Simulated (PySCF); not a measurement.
**CaSe⁻ with other numerical set-ups**

Which parts of the numerical set-up matter for CaSe⁻? Each run edits the base script.

Method: each script names its method and basis; program: PySCF 2.14.0.

10 further runs of the same task are left out: 10 that didn't finish.

## 1. Where the work starts

CaSe⁻: 2 atoms, charge -1, spin multiplicity 2.

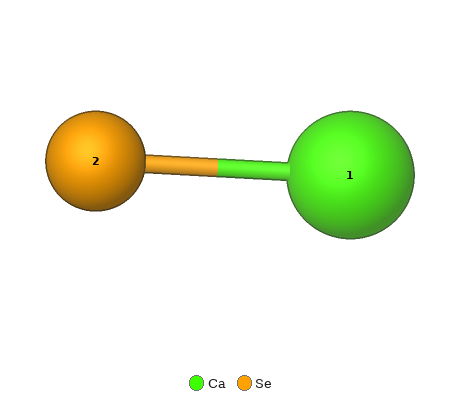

As it starts; calcium green, selenium orange; atoms are numbered from 1 in the order of the file.

## 2. The run that the others are compared with

Input file input.py:

```python
from pyscf import gto, scf, mcscf, mrpt

mol = gto.M(
    atom='Ca 0 0 0; Se 0 0 2.739',
    basis='sto-3g',
    charge=-1,
    spin=1,
    symmetry=True,
    verbose=4,
)
mf = scf.ROHF(mol)
mf = mf.newton()
mf.kernel()
mc = mcscf.CASSCF(mf, 6, 5)
mc.kernel()
mc.analyze()
mrpt.NEVPT(mc).kernel()
mf.dip_moment()
print('orbital energies (hartree):', mf.mo_energy[..., max(0, mol.nelec[1]-3):mol.nelec[0]+3].round(4))
```

Started as:

```sh
$ OMP_NUM_THREADS=1 python input.py
```

The log of this run is left out.

It gives: E(SCF) = -3043.422290 Eh, 9 macro-iterations, E(CAS) − E(SCF) = -0.01541 Eh, NEVPT2 = -0.02245 Eh.

The bond length is a typed value, not an optimised one. The dipole of an ion depends on the origin.

## 3. Ano-rcc-vdzp (X2C on)

Edit 1 changes basis set: sto-3g → ano-rcc-vdzp; spin-free X2C: off → on.

input.py: that of step 2 with these lines changed.

```diff
@@ -4,3 +4,3 @@
     atom='Ca 0 0 0; Se 0 0 2.739',
-    basis='sto-3g',
+    basis='ano-rcc-vdzp',
     charge=-1,
@@ -11,2 +11,3 @@
 mf = scf.ROHF(mol)
+mf = mf.sfx2c1e()
 mf = mf.newton()
```

Started as:

```sh
$ OMP_NUM_THREADS=1 python input.py
```

What it wrote:

```text
PySCF version 2.14.0

[INPUT] verbose = 4
[INPUT] num. atoms = 2
[INPUT] num. electrons = 55
[INPUT] charge = -1
[INPUT] spin (= nelec alpha-beta = 2S) = 1
[INPUT] symmetry True subgroup None
[INPUT] Mole.unit = angstrom
[INPUT] Symbol           X                Y                Z      unit          X                Y                Z       unit  Magmom
[INPUT]  1 Ca     0.000000000000   0.000000000000   0.000000000000 AA    0.000000000000   0.000000000000   0.000000000000 Bohr   0.0
[INPUT]  2 Se     0.000000000000   0.000000000000   2.739000000000 AA    0.000000000000   0.000000000000   5.175959855184 Bohr   0.0

nuclear repulsion = 131.376598548959
point group symmetry = Coov
symmetry origin: [0.         0.         3.25893769]
symmetry axis x: [1. 0. 0.]
symmetry axis y: [0. 1. 0.]
symmetry axis z: [0. 0. 1.]
num. orbitals of irrep A1 = 21
num. orbitals of irrep E1x = 11
num. orbitals of irrep E1y = 11
num. orbitals of irrep E2x = 3
num. orbitals of irrep E2y = 3
number of shells = 6
number of NR pGTOs = 224
number of NR cGTOs = 49
basis = ano-rcc-vdzp
ecp = {}
Freeze 0 electrons in irreps []
    55 free electrons in irreps A1 E1x E1y E2x E2y

******** <class 'pyscf.soscf.newton_ah.SecondOrdersfX2C1eSymAdaptedROHF'> ********
method = SecondOrdersfX2C1eSymAdaptedROHF
initial guess = minao
damping factor = 0
level_shift factor = 0
DIIS = <class 'pyscf.scf.diis.CDIIS'>
diis_start_cycle = 1
diis_space = 8
diis_damp = 0
SCF conv_tol = 1e-09
SCF conv_tol_grad = None
SCF max_cycles = 50
direct_scf = True
direct_scf_tol = 1e-13
num. doubly occ = 27  num. singly occ = 1

******** <class 'pyscf.x2c.sfx2c1e.SpinFreeX2CHelper'> ********
approx = 1e
xuncontract = 1
******** <class 'pyscf.x2c.sfx2c1e.sfX2C1eSymAdaptedROHF'> Newton solver flags ********
SCF tol = 1e-09
conv_tol_grad = None
max. SCF cycles = 50
direct_scf = True
direct_scf_tol = 1e-13
max_cycle_inner = 12
max_stepsize = 0.05
ah_start_tol = 1e+09
ah_level_shift = 0
ah_conv_tol = 1e-12
ah_lindep = 1e-14
ah_start_cycle = 1
ah_max_cycle = 40
ah_grad_trust_region = 2.5
kf_interval = 4
kf_trust_region = 5
canonicalization = True
Set conv_tol_grad to 3.16228e-05
Initial guess E= -3107.67411308388  |g|= 0.412172
macro= 0  E= -3107.77927964772  delta_E= -0.105167  |g|= 0.210365  3 KF 18 JK
macro= 1  E= -3107.7900636271  delta_E= -0.010784  |g|= 0.0276643  4 KF 22 JK
macro= 2  E= -3107.79048867894  delta_E= -0.000425052  |g|= 0.00192162  3 KF 9 JK
macro= 3  E= -3107.79048879874  delta_E= -1.19795e-07  |g|= 3.03957e-05  2 KF 7 JK
macro= 4  E= -3107.79048879873  delta_E= 4.54747e-12  |g|= 6.00739e-06  1 KF 2 JK
Canonicalize SCF orbitals
macro X = 5  E=-3107.79048879873  |g|= 6.00739e-06  total 14 KF 64 JK
converged SCF energy = -3107.79048879873

******** <class 'pyscf.mcscf.mc1step_symm.SymAdaptedCASSCF'> ********
CAS (3e+2e, 6o), ncore = 25, nvir = 18
max_cycle_macro = 50
max_cycle_micro = 4
conv_tol = 1e-07
conv_tol_grad = None
orbital rotation max_stepsize = 0.02
orbital rotation threshold for CI restart = 0.01
augmented hessian ah_max_cycle = 30
augmented hessian ah_conv_tol = 1e-12
augmented hessian ah_linear dependence = 1e-14
augmented hessian ah_level shift = 1e-08
augmented hessian ah_start_tol = 2.5
augmented hessian ah_start_cycle = 3
augmented hessian ah_grad_trust_region = 3
kf_trust_region = 3
kf_interval = 4
ci_response_space = 4
ci_grad_trust_region = 3
with_dep4 0
natorb = False
canonicalization = True
sorting_mo_energy = False
ao2mo_level = 2
internal_rotation = False
******** <class 'pyscf.fci.direct_spin1_symm.FCISolver'> ********
max. cycles = 50
conv_tol = 1e-08
davidson only = False
linear dependence = 1e-12
level shift = 0.001
max iter space = 12
nroots = 1
pspace_size = 400
spin = None
CI wfn symmetry = None
Symmetries of active orbitals: E1x E1y A1 E1x E1y A1
Active space CI wfn symmetry = A1
CASCI E = -3107.79721706201  S^2 = 0.7500000
Set conv_tol_grad to 0.000316228
macro iter   1 ( 21 JK    4 micro), CASSCF E = -3107.80718758809  dE = -9.97052608e-03  S^2 = 0.7500000
               |grad[o]|=0.0343  |grad[c]|=0.0109  |ddm|=0.0687  |maxRot[o]|=0.314
macro iter   2 ( 21 JK    4 micro), CASSCF E = -3107.81180082643  dE = -4.61323834e-03  S^2 = 0.7500000
               |grad[o]|=0.0342  |grad[c]|=0.00873  |ddm|=0.0265  |maxRot[o]|=0.268
macro iter   3 ( 20 JK    4 micro), CASSCF E = -3107.81210130440  dE = -3.00477964e-04  S^2 = 0.7500000
               |grad[o]|=0.00339  |grad[c]|=0.00336  |ddm|=0.0113  |maxRot[o]|=0.294
macro iter   4 ( 11 JK    4 micro), CASSCF E = -3107.81214507781  dE = -4.37734134e-05  S^2 = 0.7500000
               |grad[o]|=0.00164  |grad[c]|=0.000907  |ddm|=0.00938  |maxRot[o]|= 0.12
macro iter   5 (  9 JK    4 micro), CASSCF E = -3107.81214974569  dE = -4.66788015e-06  S^2 = 0.7500000
               |grad[o]|=0.000798  |grad[c]|=0.000339  |ddm|=0.00426  |maxRot[o]|=0.0293
macro iter   6 (  3 JK    1 micro), CASSCF E = -3107.81214990309  dE = -1.57397608e-07  S^2 = 0.7500000
               |grad[o]|=0.000211  |grad[c]|=0.000173  |ddm|=0.000463  |maxRot[o]|=0.00249
macro iter   7 (  3 JK    1 micro), CASSCF E = -3107.81214997442  dE = -7.13334884e-08  S^2 = 0.7500000
               |grad[o]|=0.000142  |grad[c]|=0.000125  |ddm|=0.000331  |maxRot[o]|=0.00143
1-step CASSCF converged in   7 macro ( 88 JK  22 micro) steps
CASSCF canonicalization
Density matrix diagonal elements [1.95921291 1.95921291 0.99882693 0.03907838 0.03907838 0.00459048]
CASSCF energy = -3107.81214997442
CASCI E = -3107.81214997442  E(CI) = -2.84981418783764  S^2 = 0.7500000
Natural occ [1.96471884 1.96471884 0.99964482 0.03357246 0.03357246 0.00377258]
Natural orbital (expansion on meta-Lowdin AOs) in CAS space
               #1        #2        #3        #4        #5
0 Ca 1s         -0.00000  -0.00000   0.00011   0.00000   0.00000
0 Ca 2s         -0.00000   0.00000   0.00156   0.00000  -0.00000
0 Ca 3s          0.00000  -0.00000   0.00940  -0.00000   0.00000
0 Ca 4s          0.00000  -0.00000   0.82273  -0.00000   0.00000
0 Ca 5s         -0.00000  -0.00000   0.13201  -0.00000  -0.00000
0 Ca 2px        -0.00001  -0.00000  -0.00000   0.00001   0.00000
0 Ca 2py         0.00000  -0.00001   0.00000  -0.00000   0.00001
0 Ca 2pz         0.00000  -0.00000   0.00001   0.00000   0.00000
0 Ca 3px        -0.00070   0.00000   0.00000   0.00081   0.00000
0 Ca 3py        -0.00000  -0.00070  -0.00000   0.00000   0.00081
0 Ca 3pz        -0.00000   0.00000   0.00481   0.00000  -0.00000
0 Ca 4px         0.21993  -0.00000  -0.00000   0.65980  -0.00000
0 Ca 4py        -0.00000   0.21993  -0.00000  -0.00000   0.65980
0 Ca 4pz         0.00000  -0.00000   0.43722   0.00000  -0.00000
0 Ca 5px         0.00905   0.00000  -0.00000   0.04857   0.00000
[... 225 lines left out ...]
pop of  1 Se 3s           0.00000
pop of  1 Se 4s           0.01666
pop of  1 Se 5s           0.01672
pop of  1 Se 2px          0.00000
pop of  1 Se 2py          0.00000
pop of  1 Se 2pz          0.00000
pop of  1 Se 3px         -0.00000
pop of  1 Se 3py         -0.00000
pop of  1 Se 3pz          0.00000
pop of  1 Se 4px         -0.01350
pop of  1 Se 4py         -0.01350
pop of  1 Se 4pz          0.07096
pop of  1 Se 5px          0.00609
pop of  1 Se 5py          0.00609
pop of  1 Se 5pz          0.00836
pop of  1 Se 3dxy        -0.00000
pop of  1 Se 3dyz         0.00000
pop of  1 Se 3dz^2        0.00000
pop of  1 Se 3dxz         0.00000
pop of  1 Se 3dx2-y2      0.00000
pop of  1 Se 4dxy         0.00000
pop of  1 Se 4dyz         0.00029
pop of  1 Se 4dz^2        0.00114
pop of  1 Se 4dxz         0.00029
pop of  1 Se 4dx2-y2      0.00000
 ** Mulliken atomic charges  **
charge of    0Ca =     19.09961
charge of    1Se =     33.90039
spop of 0 Ca 1s         0.00000
spop of 0 Ca 2s         0.00000
spop of 0 Ca 3s         0.00009
spop of 0 Ca 4s         0.67457
spop of 0 Ca 5s         0.01733
spop of 0 Ca 2px       -0.00000
spop of 0 Ca 2py       -0.00000
spop of 0 Ca 2pz        0.00000
spop of 0 Ca 3px       -0.00000
spop of 0 Ca 3py       -0.00000
spop of 0 Ca 3pz        0.00002
spop of 0 Ca 4px        0.00824
spop of 0 Ca 4py        0.00824
spop of 0 Ca 4pz        0.19111
spop of 0 Ca 5px        0.00003
spop of 0 Ca 5py        0.00003
spop of 0 Ca 5pz        0.00048
spop of 0 Ca 3dxy       0.00000
spop of 0 Ca 3dyz       0.00012
spop of 0 Ca 3dz^2      0.00002
spop of 0 Ca 3dxz       0.00012
spop of 0 Ca 3dx2-y2    0.00000
spop of 1 Se 1s         0.00000
spop of 1 Se 2s         0.00000
spop of 1 Se 3s         0.00000
spop of 1 Se 4s         0.01666
spop of 1 Se 5s         0.01672
spop of 1 Se 2px        0.00000
spop of 1 Se 2py        0.00000
spop of 1 Se 2pz        0.00000
spop of 1 Se 3px       -0.00000
spop of 1 Se 3py       -0.00000
spop of 1 Se 3pz        0.00000
spop of 1 Se 4px       -0.01350
spop of 1 Se 4py       -0.01350
spop of 1 Se 4pz        0.07096
spop of 1 Se 5px        0.00609
spop of 1 Se 5py        0.00609
spop of 1 Se 5pz        0.00836
spop of 1 Se 3dxy      -0.00000
spop of 1 Se 3dyz       0.00000
spop of 1 Se 3dz^2      0.00000
spop of 1 Se 3dxz       0.00000
spop of 1 Se 3dx2-y2    0.00000
spop of 1 Se 4dxy       0.00000
spop of 1 Se 4dyz       0.00029
spop of 1 Se 4dz^2      0.00114
spop of 1 Se 4dxz       0.00029
spop of 1 Se 4dx2-y2    0.00000
Mulliken atomic spins:
spin of  0Ca =      0.90039
spin of  1Se =      0.09961

******** <class 'pyscf.mrpt.nevpt2.NEVPT'> ********
NEVPT2 (3e+2e, 6o), ncore = 25, nvir = 18
root = 0
Natural occ [1.96471884 1.96471884 0.99964482 0.03357246 0.03357246 0.00377258]
Natural orbital (expansion on meta-Lowdin AOs) in CAS space
               #1        #2        #3        #4        #5
0 Ca 1s         -0.00000  -0.00000   0.00011   0.00000   0.00000
0 Ca 2s         -0.00000   0.00000   0.00156   0.00000  -0.00000
0 Ca 3s          0.00000  -0.00000   0.00940  -0.00000   0.00000
0 Ca 4s          0.00000  -0.00000   0.82273  -0.00000   0.00000
0 Ca 5s         -0.00000  -0.00000   0.13201  -0.00000  -0.00000
0 Ca 2px        -0.00001  -0.00000  -0.00000   0.00001   0.00000
0 Ca 2py         0.00000  -0.00001   0.00000  -0.00000   0.00001
0 Ca 2pz         0.00000  -0.00000   0.00001   0.00000   0.00000
0 Ca 3px        -0.00070   0.00000   0.00000   0.00081   0.00000
0 Ca 3py        -0.00000  -0.00070  -0.00000   0.00000   0.00081
0 Ca 3pz        -0.00000   0.00000   0.00481   0.00000  -0.00000
0 Ca 4px         0.21993  -0.00000  -0.00000   0.65980  -0.00000
0 Ca 4py        -0.00000   0.21993  -0.00000  -0.00000   0.65980
0 Ca 4pz         0.00000  -0.00000   0.43722   0.00000  -0.00000
0 Ca 5px         0.00905   0.00000  -0.00000   0.04857   0.00000
0 Ca 5py        -0.00000   0.00905  -0.00000  -0.00000   0.04857
0 Ca 5pz         0.00000   0.00000   0.02178   0.00000   0.00000
0 Ca 3dxy       -0.00000  -0.00000  -0.00000  -0.00000  -0.00000
0 Ca 3dyz       -0.00000   0.03432  -0.00000  -0.00000   0.06498
0 Ca 3dz^2       0.00000  -0.00000  -0.00433   0.00000  -0.00000
0 Ca 3dxz        0.03432  -0.00000   0.00000   0.06498  -0.00000
0 Ca 3dx2-y2     0.00000  -0.00000   0.00000   0.00000  -0.00000
1 Se 1s          0.00000   0.00000  -0.00000   0.00000  -0.00000
1 Se 2s          0.00000   0.00000  -0.00000  -0.00000  -0.00000
1 Se 3s         -0.00000  -0.00000  -0.00011   0.00000   0.00000
1 Se 4s         -0.00000   0.00000  -0.12934   0.00000  -0.00000
1 Se 5s          0.00000   0.00000  -0.12849  -0.00000   0.00000
1 Se 2px         0.00007   0.00000  -0.00000   0.00002  -0.00000
1 Se 2py        -0.00000   0.00007   0.00000   0.00000   0.00002
1 Se 2pz        -0.00000  -0.00000  -0.00001  -0.00000   0.00000
1 Se 3px        -0.00764   0.00000  -0.00000   0.00038  -0.00000
1 Se 3py         0.00000  -0.00764   0.00000  -0.00000   0.00038
1 Se 3pz         0.00000  -0.00000  -0.00024  -0.00000   0.00000
1 Se 4px         0.96193  -0.00000  -0.00000  -0.26686  -0.00000
1 Se 4py         0.00000   0.96193   0.00000  -0.00000  -0.26686
1 Se 4pz         0.00000  -0.00000   0.26685   0.00000   0.00000
1 Se 5px         0.15038   0.00000   0.00000   0.68947  -0.00000
1 Se 5py         0.00000   0.15038   0.00000  -0.00000   0.68947
1 Se 5pz        -0.00000   0.00000   0.09139  -0.00000   0.00000
1 Se 3dxy        0.00000   0.00000   0.00000  -0.00000  -0.00000
1 Se 3dyz       -0.00000   0.00067  -0.00000   0.00000   0.00021
1 Se 3dz^2       0.00000   0.00000   0.00020  -0.00000  -0.00000
1 Se 3dxz        0.00067   0.00000   0.00000   0.00021  -0.00000
1 Se 3dx2-y2     0.00000   0.00000   0.00000   0.00000   0.00000
1 Se 4dxy        0.00000   0.00000   0.00000   0.00000  -0.00000
1 Se 4dyz       -0.00000  -0.04885   0.00000   0.00000  -0.10724
1 Se 4dz^2       0.00000   0.00000  -0.03348   0.00000   0.00000
1 Se 4dxz       -0.04885   0.00000  -0.00000  -0.10724   0.00000
1 Se 4dx2-y2    -0.00000  -0.00000  -0.00000  -0.00000  -0.00000
               #6
0 Ca 1s          0.00004
0 Ca 2s          0.00050
0 Ca 3s          0.00387
0 Ca 4s          0.25325
0 Ca 5s          0.22646
0 Ca 2px         0.00000
0 Ca 2py         0.00000
0 Ca 2pz         0.00000
0 Ca 3px        -0.00000
0 Ca 3py        -0.00000
0 Ca 3pz         0.00322
0 Ca 4px        -0.00000
0 Ca 4py         0.00000
0 Ca 4pz        -0.45117
0 Ca 5px         0.00000
0 Ca 5py         0.00000
0 Ca 5pz        -0.12685
0 Ca 3dxy       -0.00000
0 Ca 3dyz        0.00000
0 Ca 3dz^2      -0.03355
0 Ca 3dxz        0.00000
0 Ca 3dx2-y2    -0.00000
1 Se 1s          0.00000
1 Se 2s          0.00003
1 Se 3s         -0.00003
1 Se 4s         -0.06771
1 Se 5s          0.60139
1 Se 2px         0.00000
1 Se 2py         0.00000
1 Se 2pz        -0.00000
1 Se 3px        -0.00000
1 Se 3py         0.00000
1 Se 3pz        -0.00016
1 Se 4px         0.00000
1 Se 4py         0.00000
1 Se 4pz         0.08686
1 Se 5px        -0.00000
1 Se 5py         0.00000
1 Se 5pz        -0.11701
1 Se 3dxy        0.00000
1 Se 3dyz        0.00000
1 Se 3dz^2       0.00108
1 Se 3dxz        0.00000
1 Se 3dx2-y2     0.00000
1 Se 4dxy       -0.00000
1 Se 4dyz       -0.00000
1 Se 4dz^2      -0.52563
1 Se 4dxz        0.00000
1 Se 4dx2-y2    -0.00000
<CAS-nat-orb|mo-hf>  26     26       0.99857034
<CAS-nat-orb|mo-hf>  27     27       0.99857034
<CAS-nat-orb|mo-hf>  28     28       0.99864354
<CAS-nat-orb|mo-hf>  29     29       0.75368460
<CAS-nat-orb|mo-hf>  29     34       0.63978073
<CAS-nat-orb|mo-hf>  30     30       0.75368460
<CAS-nat-orb|mo-hf>  30     35       0.63978073
<CAS-nat-orb|mo-hf>  31     31       0.65977732
<CAS-nat-orb|mo-hf>  31     41      -0.65295604
Sr    (-1)',   E = -0.00520824601027
Si    (+1)',   E = -0.00554643081134
Sijrs (0)  ,   E = -0.19414350980901
Sijr  (+1) ,   E = -0.01848264050719
Srsi  (-1) ,   E = -0.03370142223668
Srs   (-2) ,   E = -0.01967463484006
Sij   (+2) ,   E = -0.00279004843893
Sir   (0)' ,   E = -0.03329784105484
Nevpt2 Energy = -0.312844773708314
Dipole moment(X, Y, Z, Debye):  0.00000,  0.00000, -13.38367
orbital energies (hartree): [-0.1163 -0.0788 -0.0788  0.0295  0.1884  0.1884  0.2353]
```

Run time: 7.6 s. Hardware: 1 thread of Intel Xeon Platinum 8488C, shared host; peak memory 0.15 GiB.

Result: E(SCF) = -3107.790489 Eh, 5 macro-iterations, E(CAS) − E(SCF) = -0.02166 Eh, NEVPT2 = -0.31284 Eh.

Natural occupations of the active orbitals: 1.96, 1.96, 1.00, 0.03, 0.03, 0.00. All lie within 0.1 of a whole number.

[end of part 1 of 3]
